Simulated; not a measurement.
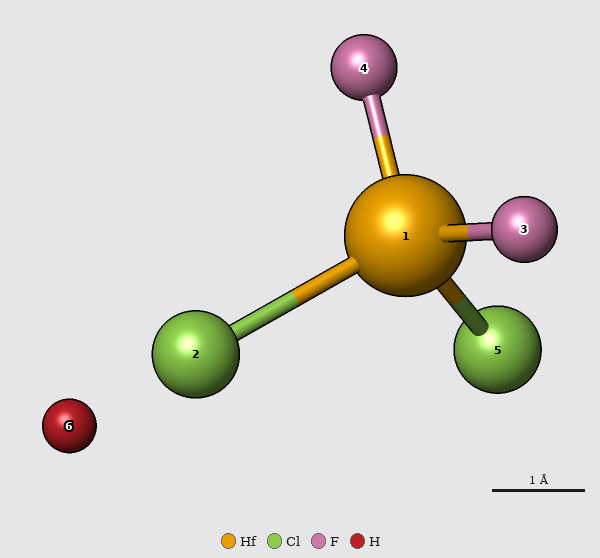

*The starting structure (ball-and-stick view, seen at a tilt; atoms are numbered from 1 in the order of the input). Sticks mark near contacts.*

# Geometry relaxation, with input and output: HfHCl₂F₂

- system: HfHCl₂F₂, multiplicity 2
- method: UKS PBE-D4/def2-SVP

The input holds or restrains some coordinates. It belongs to a series of runs on one base structure; here: pulled along the bonds that form and break, towards end B. Figures and captions count atoms from 1; the log counts them from 0 in places.

Log:
```
The last accepted step is kept in [file] (removed where the run ends without a failure and the disk answers)
Engine: dft, aarch64-unknown-linux-gnu
Functional definition: PBE
  parameter kappa = 0.804
  parameter beta = 0.06672455060314922
  exchange = pbe_x(kappa = kappa, mu = beta*pi^2/3)
  correlation = pbe_c(beta = beta)
1058 factors; their error is unknown
mean field evaluation 1: about -31775.2474 eV, gradient 3.8e1 eV
mean field evaluation 2: about -31618.4735 eV, gradient 2.2e2 eV
mean field evaluation 4: about -31780.2196 eV, gradient 7.9e0 eV
mean field evaluation 8: about -31780.5207 eV, gradient 1.6e-1 eV
mean field evaluation 16: about -31780.4273 eV, gradient 2.0e-3 eV
mean field -31780.42728168 eV, -1167.9091610546 hartree, gradient 1.8e-5 eV, S^2 0.758433; 2 other end points of the search recorded, 0 dependent functions left out
the calculation of the forces begins
reference -31780.42735504 eV, -1167.9091637503 hartree; 33, 32 occupied and 68, 69 virtual orbitals, 1058 factors
relax step   1: F+E_penalty+E_count = -31780.54644327 eV  Δ(F+E_penalty+E_count) = +0.000e0 eV  max|allowed force component| = 1.864e0 eV/Å  E_restraint = 14.88750000 eV  max|allowed force component, restraints' pulls added| = 3.638e1 eV/Å  Δτ_max = 0.0000 Å  (60 SCF iters, accepted)
  distance Cl 1 - H 5 = 1.6700 Å
  distance Hf 0 - Cl 1 = 2.7700 Å
these checks for a lower state are left out or cut short: starts, cluster_reference, orbital_swaps, neighbouring_geometries, increment
1058 factors; their error is unknown
mean field evaluation 32: about -31780.7918 eV, gradient 1.0e-2 eV
mean field -31780.70142427 eV, -1167.9192356087 hartree, gradient 2.5e-5 eV, S^2 0.753728; 0 other end points of the search recorded, 0 dependent functions left out
the calculation of the forces begins
reference -31780.70149509 eV, -1167.9192382115 hartree; 33, 32 occupied and 68, 69 virtual orbitals, 1058 factors
relax step   2: F+E_penalty+E_count = -31780.83913358 eV  Δ(F+E_penalty+E_count) = -2.927e-1 eV  max|allowed force component| = 1.671e0 eV/Å  E_restraint = 4.91034377 eV  max|allowed force component, restraints' pulls added| = 2.105e1 eV/Å  Δτ_max = 0.1941 Å  (45 SCF iters, accepted)
  distance Cl 1 - H 5 = 1.4643 Å
  distance Hf 0 - Cl 1 = 3.1557 Å
these checks for a lower state are left out or cut short: starts, cluster_reference, orbital_swaps, neighbouring_geometries, increment
1058 factors; their error is unknown
mean field -31780.95170281 eV, -1167.9284331755 hartree, gradient 1.4e-5 eV, S^2 0.751720; 0 other end points of the search recorded, 0 dependent functions left out
the calculation of the forces begins
reference -31780.95177441 eV, -1167.9284358067 hartree; 33, 32 occupied and 68, 69 virtual orbitals, 1058 factors
relax step   3: F+E_penalty+E_count = -31781.08495196 eV  Δ(F+E_penalty+E_count) = -2.458e-1 eV  max|allowed force component| = 8.277e-1 eV/Å  E_restraint = 0.62681089 eV  max|allowed force component, restraints' pulls added| = 5.913e0 eV/Å  Δτ_max = 0.1949 Å  (37 SCF iters, accepted)
  distance Cl 1 - H 5 = 1.2835 Å
  distance Hf 0 - Cl 1 = 3.5348 Å
these checks for a lower state are left out or cut short: starts, cluster_reference, orbital_swaps, neighbouring_geometries, increment
1058 factors; their error is unknown
mean field -31780.97477657 eV, -1167.9292811206 hartree, gradient 1.4e-5 eV, S^2 0.751778; 0 other end points of the search recorded, 0 dependent functions left out
the calculation of the forces begins
reference -31780.97484759 eV, -1167.9292837303 hartree; 33, 32 occupied and 68, 69 virtual orbitals, 1058 factors
relax step   4: F+E_penalty+E_count = -31781.10439129 eV  Δ(F+E_penalty+E_count) = -1.944e-2 eV  max|allowed force component| = 1.088e0 eV/Å  E_restraint = 0.00922654 eV  max|allowed force component, restraints' pulls added| = 4.377e-1 eV/Å  Δτ_max = 0.1749 Å  (37 SCF iters, accepted)
  distance Cl 1 - H 5 = 1.3454 Å
  distance Hf 0 - Cl 1 = 3.7233 Å
these checks for a lower state are left out or cut short: starts, cluster_reference, orbital_swaps, neighbouring_geometries, increment
1058 factors; their error is unknown
mean field -31780.98864800 eV, -1167.9297908863 hartree, gradient 1.3e-5 eV, S^2 0.751771; 0 other end points of the search recorded, 0 dependent functions left out
the calculation of the forces begins
reference -31780.98871851 eV, -1167.9297934775 hartree; 33, 32 occupied and 68, 69 virtual orbitals, 1058 factors
relax step   5: F+E_penalty+E_count = -31781.11991745 eV  Δ(F+E_penalty+E_count) = -1.553e-2 eV  max|allowed force component| = 1.004e0 eV/Å  E_restraint = 0.01214299 eV  max|allowed force component, restraints' pulls added| = 1.722e-1 eV/Å  Δτ_max = 0.0873 Å  (39 SCF iters, accepted)
  distance Cl 1 - H 5 = 1.3416 Å
  distance Hf 0 - Cl 1 = 3.7189 Å
these checks for a lower state are left out or cut short: starts, cluster_reference, orbital_swaps, neighbouring_geometries, increment
1058 factors; their error is unknown
mean field evaluation 64: about -31780.9952 eV, gradient 2.6e-1 eV
mean field -31780.99600583 eV, -1167.9300612813 hartree, gradient 2.1e-5 eV, S^2 0.751760; 0 other end points of the search recorded, 0 dependent functions left out
the calculation of the forces begins
reference -31780.99607583 eV, -1167.9300638538 hartree; 33, 32 occupied and 68, 69 virtual orbitals, 1058 factors
relax step   6: F+E_penalty+E_count = -31781.12845570 eV  Δ(F+E_penalty+E_count) = -8.538e-3 eV  max|allowed force component| = 9.842e-1 eV/Å  E_restraint = 0.01344331 eV  max|allowed force component, restraints' pulls added| = 9.332e-2 eV/Å  Δτ_max = 0.0513 Å  (32 SCF iters, accepted)
  distance Cl 1 - H 5 = 1.3403 Å
  distance Hf 0 - Cl 1 = 3.7164 Å
```

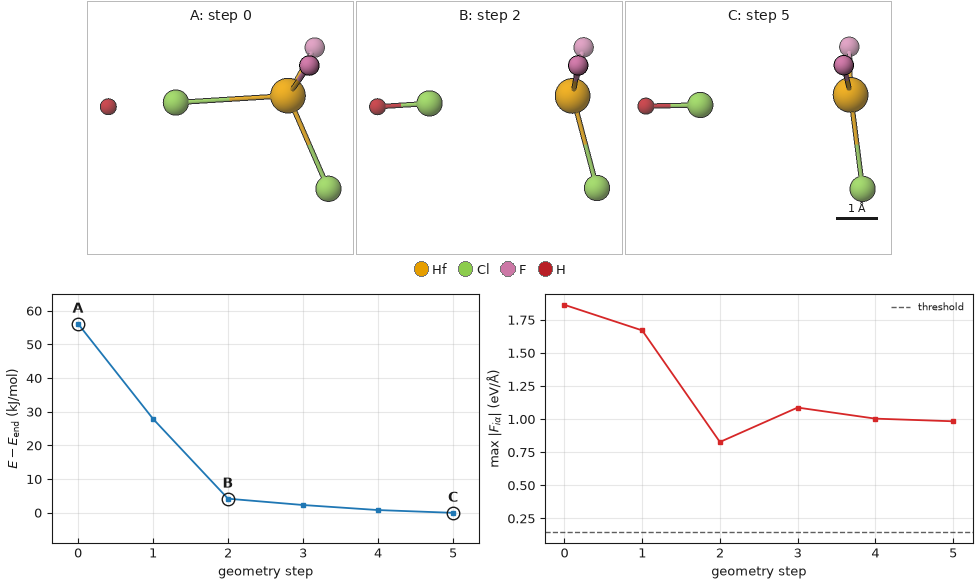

*Frames of the restrained relaxation (ball-and-stick view, seen on its broad side) above the curves, on which the letters mark them (the first geometry is step 0 here and step 1 in the log).*

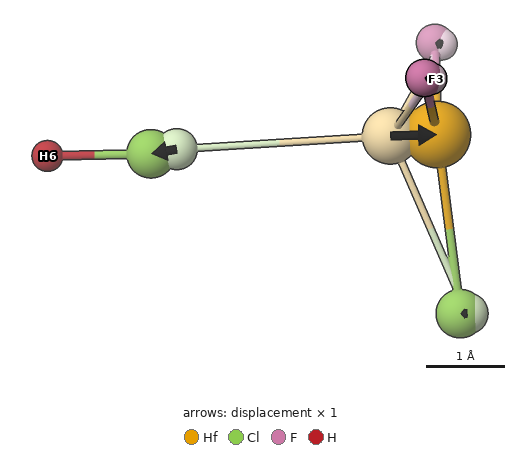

*Start (faint) and end (solid) with the displacements as black arrows, at true length (ball-and-stick view, seen on its broad side). The two geometries are laid on each other by the best rigid fit.*

The largest move after the best rigid fit is that of Hf1, 0.61 Å. Largest moves by element: Hf 0.61 Å, Cl 0.34 Å, F 0.09 Å, H 0.02 Å. Among the contacts that change: Hf1–Cl2 2.770 → 3.716 Å, Cl2–H6 1.670 → 1.340 Å, Hf1–Cl5 2.518 → 2.354 Å, Hf1–F3 1.980 → 1.914 Å. Bonds break: Hf1–Cl2 (2.77 → 3.72 Å). Among the angles that change: F3–Hf1–Cl5 109.5° → 120.5°, F3–Hf1–F4 109.5° → 118.9°. Over 5 geometry steps the energy falls by 56.2 kJ/mol. Largest force component: 1.9 eV/Å at the start, 0.98 eV/Å at the end. (Atoms are counted from 1 in the order of the input.)

```
1058 factors; their error is unknown
mean field -31780.99600583 eV, -1167.9300612813 hartree, gradient 2.1e-5 eV, S^2 0.751760; 1 other end points of the search recorded, 0 dependent functions left out
the calculation of the forces begins
reference -31780.99607583 eV, -1167.9300638538 hartree; 33, 32 occupied and 68, 69 virtual orbitals, 1058 factors
Total energy: -31781.12852571 eV, -1167.9349312971 hartree
Atom 0 at    -0.010095    -0.018510    -0.608261 Å, force     0.043467     0.075037     0.091088 eV/Å
Atom 1 at    -0.019838    -0.031587     3.108142 Å, force     0.017675     0.027268     0.872188 eV/Å
Atom 2 at     1.903423    -0.000680    -0.576142 Å, force    -0.058985     0.005628     0.009480 eV/Å
Atom 3 at    -0.951310     1.647616    -0.576098 Å, force     0.034239    -0.048189     0.009295 eV/Å
Atom 4 at    -1.185344    -2.054149    -0.742639 Å, force    -0.018670    -0.032214     0.002193 eV/Å
Atom 5 at     0.010764     0.016710     4.447198 Å, force    -0.017726    -0.027530    -0.984244 eV/Å
Dipole moment:     0.025251     0.042862     0.385673 e Å
```

Trajectory as extended XYZ (Å, eV, eV/Å), 6 frames, from step=1 to step=6:
```
6
Properties=species:S:1:pos:R:3:forces:R:3 step=1 energy=-31780.54644
Hf    0.0000    0.0000    0.0000   -0.0589  -0.1488  -1.0061
Cl    0.0000    0.0000    2.7700    0.0388   0.0685  -1.1230
F     1.8671    0.0000   -0.6593   -1.8637   0.0348   0.8308
F    -0.9326    1.6157   -0.6593    0.9487  -1.5752   0.8228
Cl   -1.1869   -2.0563   -0.8392    0.9532   1.6524   0.8033
H     0.0000    0.0000    4.4400   -0.0181  -0.0317  -0.3278
6
Properties=species:S:1:pos:R:3:forces:R:3 step=2 energy=-31780.83913
Hf   -0.0055   -0.0100   -0.1916   -0.2914  -0.5406  -0.7119
Cl    0.0004    0.0008    2.9641    0.0082   0.0143   1.2917
F     1.8601    0.0007   -0.6576   -0.4636   0.0440   0.3222
F    -0.9286    1.6102   -0.6577    0.2596  -0.3621   0.3172
Cl   -1.1786   -2.0419   -0.8333    0.4930   0.8546   0.4515
H    -0.0003   -0.0004    4.4284   -0.0058  -0.0102  -1.6706
6
Properties=species:S:1:pos:R:3:forces:R:3 step=3 energy=-31781.08495
Hf   -0.0149   -0.0268   -0.3856   -0.1315  -0.2352  -0.3573
Cl    0.0014    0.0026    3.1491   -0.0016  -0.0028  -0.8277
F     1.8708    0.0023   -0.6569    0.1501   0.0135   0.1334
F    -0.9327    1.6205   -0.6570   -0.0655   0.1408   0.1327
Cl   -1.1769   -2.0389   -0.8300    0.0478   0.0824   0.1495
H    -0.0002   -0.0003    4.4326    0.0008   0.0013   0.7694
6
Properties=species:S:1:pos:R:3:forces:R:3 step=4 energy=-31781.10439
Hf   -0.0294   -0.0522   -0.5580    0.2224   0.3893  -0.0564
Cl    0.0248    0.0457    3.1636   -0.0258  -0.0482   0.9707
F     1.8959    0.0049   -0.5998   -0.4377  -0.0602   0.0571
F    -0.9427    1.6437   -0.5992    0.1678  -0.4108   0.0569
Cl   -1.2018   -2.0826   -0.8625    0.0519   0.0896   0.0596
H     0.0009   -0.0001    4.5081    0.0214   0.0403  -1.0879
6
Properties=species:S:1:pos:R:3:forces:R:3 step=5 energy=-31781.11992
Hf   -0.0063   -0.0121   -0.5814   -0.0041  -0.0050   0.0115
Cl    0.0011    0.0048    3.1375   -0.0042  -0.0107   0.8891
F     1.9120   -0.0268   -0.5993   -0.1722   0.0573   0.0352
F    -0.9782    1.6419   -0.5990    0.1363  -0.1213   0.0350
Cl   -1.1819   -2.0482   -0.7847    0.0409   0.0707   0.0334
H     0.0009   -0.0003    4.4791    0.0033   0.0090  -1.0043
6
Properties=species:S:1:pos:R:3:forces:R:3 step=6 energy=-31781.12846
Hf   -0.0101   -0.0185   -0.6083    0.0435   0.0750   0.0911
Cl   -0.0198   -0.0316    3.1081    0.0177   0.0273   0.8722
F     1.9034   -0.0007   -0.5761   -0.0590   0.0056   0.0095
F    -0.9513    1.6476   -0.5761    0.0342  -0.0482   0.0093
Cl   -1.1853   -2.0541   -0.7426   -0.0187  -0.0322   0.0022
H     0.0108    0.0167    4.4472   -0.0177  -0.0275  -0.9842
```

This output came from the following input.

Input file:
```yaml
crystal:
  periodic: [false, false, false]
  atoms:
    - { symbol: Hf, position_ang: [0.0, 0.0, 0.0] }
    - { symbol: Cl, position_ang: [0.0, 0.0, 2.77] }
    - { symbol: F, position_ang: [1.8671, 0.0, -0.6593] }
    - { symbol: F, position_ang: [-0.9326, 1.6157, -0.6593] }
    - { symbol: Cl, position_ang: [-1.1869, -2.0563, -0.8392] }
    - { symbol: H, position_ang: [0.0, 0.0, 4.44] }
magnetization:
  spin_polarized: true
  initial_magnetization: 1
basis:
  gaussian: { orbitals: def2-SVP }
hamiltonian:
  xc: pbe
  dispersion: d4
relax:
  f_tol: 0.15
  max_steps: 25
  restrain:
    - { distance: [1, 5], at: 1.37, k: 30.0 }
    - { distance: [0, 1], at: 3.72, k: 30.0 }
```

Run as:
```bash
dft run input.yaml --threads 4 --pin off --max-ram 5120MiB --backend cpu --events-out ev --progress --plain --runs-dir out
```

Summary:

| quantity | value |
| --- | --- |
| outcome | converged under the restraints of the input |
| total energy | −31781.1285 eV |
| mean-field energy | −31780.9961 eV |
| ⟨S²⟩ | 0.752 |
| largest force (length of the vector) at the end, held atoms and coordinates included | 0.985 eV/Å |
| hardware | 4 threads of Arm Neoverse V1, 24 GiB of memory available, shared host |
| wall time | 15 s (CPU time 56 s) |
| peak memory | 0.19 GiB |
